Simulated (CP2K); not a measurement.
# AM1 run of AlPNH4OF (SMILES [NH2][Al]([F])[PH]O)

What is the energy change on altering one bond length of AlPNH4OF at AM1? 

The calculation is run with CP2K 2026.2.

2 further runs of the same task are left out: 2 that didn't finish. Runs told in other sessions of the task aren't counted.

## Step 1: The structure to begin with

AlPNH4OF has 9 atoms, charge 0, and is taken as a singlet. As SMILES, `[NH2][Al]([F])[PH]O`. Geometry: relaxed at PBE0-D4/def2-TZVP. This is one conformer, not always the lowest.

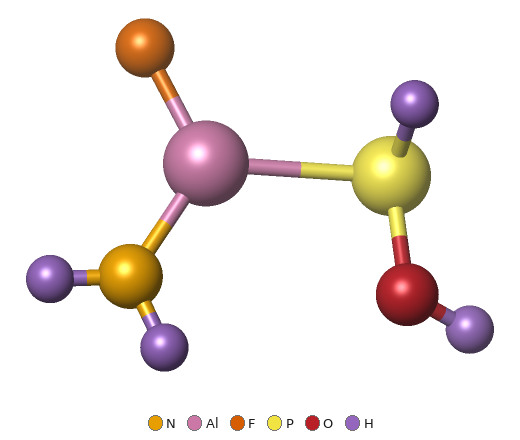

Viewed from a chosen angle; nitrogen amber, aluminium pink, fluorine orange, phosphorus yellow, oxygen red, hydrogen purple.

## Step 2: The energy at AM1

Contents of molecule.inp:

```
&FORCE_EVAL
  METHOD QS
  &DFT
    ! Quickstep
    &QS
      METHOD AM1
      EPS_DEFAULT 1.0E-10
      &SE
        &COULOMB
          CUTOFF [angstrom] 50
          RC_RANGE [angstrom] 0
        &END COULOMB
        &EXCHANGE
          CUTOFF [angstrom] 50
          RC_RANGE [angstrom] 0
        &END EXCHANGE
      &END SE
    &END QS
    ! no periodic images
    &POISSON
      PERIODIC NONE
      POISSON_SOLVER ANALYTIC
    &END POISSON
    &SCF
      SCF_GUESS ATOMIC
      EPS_SCF 1.0E-06
      MAX_SCF 40
      &OT
        MINIMIZER CG
        PRECONDITIONER FULL_ALL
      &END OT
      &OUTER_SCF
        EPS_SCF 1.0E-06
        MAX_SCF 10
      &END OUTER_SCF
    &END SCF
    ! extra output
    &PRINT
      &MOMENTS
        PERIODIC F
        REFERENCE COM
        MAX_MOMENT 1
      &END MOMENTS
      &MO_CUBES
        NLUMO 5
        NHOMO -1
        WRITE_CUBE F
      &END MO_CUBES
      &HIRSHFELD OFF
      &END HIRSHFELD
    &END PRINT
  &END DFT
  ! atoms, cell and kinds
  &SUBSYS
    &CELL
      ABC 15.1 13.4 12.3
      PERIODIC NONE
    &END CELL
    &COORD
      N      9.152400     7.681950     5.871350
      Al     8.545600     6.104450     6.342350
      F      9.568500     4.999950     7.023150
      P      6.340500     5.481250     5.898750
      O      5.773300     7.028450     5.585650
      H      8.557100     8.400050     5.491250
      H     10.094900     8.016250     5.984750
      H      6.020000     5.367150     7.287450
      H      5.005100     6.970350     5.012550
    &END COORD
  &END SUBSYS
&END FORCE_EVAL

&GLOBAL
  PROJECT_NAME molecule
  RUN_TYPE ENERGY
  PRINT_LEVEL MEDIUM
&END GLOBAL
```

Launch:

```bash
$ OMP_NUM_THREADS=1 cp2k.psmp -i molecule.inp -o molecule.out
```

The log of the run:

```text
CP2K| version string:                                       CP2K version 2026.2
[...]
 GLOBAL| Method name                                                        CP2K
[...]
 GLOBAL| Run type                                                         ENERGY
[...]
                             - Atoms:                                          9
[...]
                             - Spherical basis functions:                     24
[...]
 Number of electrons:                                                         30
[...]
     1 OT CG       0.15E+00    0.0     0.32464124       -40.9343371143 -4.09E+01
[...]
     5 OT CG       0.39E+00    0.0     0.00000056       -45.8894646697 -2.01E-10
  *** SCF run converged in     5 steps ***
  Core-core repulsion energy [eV]:                           1848.17561927362703
  Core Hamiltonian energy [eV]:                             -2070.32356071013373
  Two-electron integral energy [eV]:                        -2053.13579332423978
  Electronic energy [eV]:                                   -3096.89145737225408
  Total energy [eV]:                                        -1248.71583809862682
  Atomic reference energy [eV]:                              1241.30468122566708
  Heat of formation [kcal/mol]:                              -170.90535109939401
[...]
 SE_DIPOLE| Moment [Debye]          0.07753307      -2.13722223      -0.02868306
 SE_DIPOLE| Derivative [a.u.]       0.00000000       0.00000000       0.00000000
 *** WARNING in qs_scf_post_se.F:140 :: Printing of MO cube files not ***
 *** implemented for Semi-Empirical method.                           ***
 ENERGY| Total FORCE_EVAL ( QS ) energy [hartree]            -45.889464669683157
[...]
```

Run time: 0.56 s. Hardware: 1 thread of Arm Neoverse V2, shared host.

## Step 3: The distorted shape at the same level

Contents of qs.inp:

```
&GLOBAL
  PROJECT qs
  RUN_TYPE ENERGY
  PRINT_LEVEL MEDIUM
&END
&FORCE_EVAL
  METHOD QS
  &DFT
    CHARGE 0
    MULTIPLICITY 1
    &QS
      METHOD AM1
      EPS_DEFAULT 1.0E-10
      &SE
        &COULOMB
          CUTOFF [angstrom] 50
          RC_RANGE [angstrom] 0
        &END
        &EXCHANGE
          CUTOFF [angstrom] 50
          RC_RANGE [angstrom] 0
        &END
      &END
    &END
    &POISSON
      PERIODIC NONE
      POISSON_SOLVER ANALYTIC
    &END
    &SCF
      SCF_GUESS ATOMIC
      EPS_SCF 1.0E-06
      MAX_SCF 40
      &OT ON
        MINIMIZER CG
        PRECONDITIONER FULL_ALL
      &END
      &OUTER_SCF
        EPS_SCF 1.0E-06
        MAX_SCF 10
      &END
    &END
    &PRINT
      &MOMENTS
        PERIODIC F
        REFERENCE COM
        MAX_MOMENT 1
      &END
      &MO_CUBES
        NLUMO 5
        NHOMO -1
        WRITE_CUBE F
      &END
      &HIRSHFELD OFF
      &END
    &END
  &END
  &SUBSYS
    &CELL
      ABC [angstrom] 15.1 13.4 12.7
      PERIODIC NONE
    &END
    &COORD
      N      9.152400     7.681950     5.863042
      Al     8.545600     6.104450     6.334042
      F      9.568500     4.999950     7.014842
      P      6.340500     5.481250     5.890442
      O      5.773300     7.028450     5.577342
      H      8.557100     8.400050     5.482942
      H     10.094900     8.016250     5.976442
      H      5.923849     5.332920     7.695758
      H      5.005100     6.970350     5.004242
    &END
  &END
&END
```

Launch:

```bash
$ OMP_NUM_THREADS=1 cp2k.psmp qs.inp > qs.out
```

The log of the run:

```text
CP2K| version string:                                       CP2K version 2026.2
[...]
 GLOBAL| Method name                                                        CP2K
[...]
 GLOBAL| Run type                                                         ENERGY
[...]
                             - Atoms:                                          9
[...]
                             - Spherical basis functions:                     24
[...]
 Number of electrons:                                                         30
[...]
     1 OT CG       0.15E+00    0.0     0.32211236       -40.9841211632 -4.10E+01
[...]
     5 OT CG       0.42E+00    0.0     0.00000070       -45.8336064288 -4.50E-10
  *** SCF run converged in     5 steps ***
  Core-core repulsion energy [eV]:                           1833.56266006224473
  Core Hamiltonian energy [eV]:                             -2068.73374737067388
  Two-electron integral energy [eV]:                        -2024.04954151197444
  Electronic energy [eV]:                                   -3080.75851812666133
  Total energy [eV]:                                        -1247.19585806441660
  Atomic reference energy [eV]:                              1241.30468122566708
  Heat of formation [kcal/mol]:                              -135.85377603982960
[...]
 SE_DIPOLE| Moment [Debye]         -0.00300388      -2.25586281      -0.08074757
 SE_DIPOLE| Derivative [a.u.]       0.00000000       0.00000000       0.00000000
 *** WARNING in qs_scf_post_se.F:140 :: Printing of MO cube files not ***
 *** implemented for Semi-Empirical method.                           ***
 ENERGY| Total FORCE_EVAL ( QS ) energy [hartree]            -45.833606428800493
[...]
```

Run time: 0.54 s. Hardware: 1 thread of Arm Neoverse V2, shared host.

## Step 4: Outcome

Level: AM1.

| quantity | value |
| --- | --- |
| first shape: total energy | -45.88946 Eh |
| first shape: dipole moment | 2.14 D |
| first shape: heat of formation | -170.9 kcal/mol |
| distorted shape: total energy | -45.83361 Eh |
| distorted shape: dipole moment | 2.26 D |
| distorted shape: heat of formation | -135.9 kcal/mol |
| energy change with the P4–H8 bond stretched from 1.430 to 1.859 Å | 1.520 eV |

In words: With the P4–H8 bond stretched from 1.430 to 1.859 Å the energy rises by 1.52 eV (35 kcal/mol). The first shape isn't relaxed at this level, so the change isn't measured from a minimum.
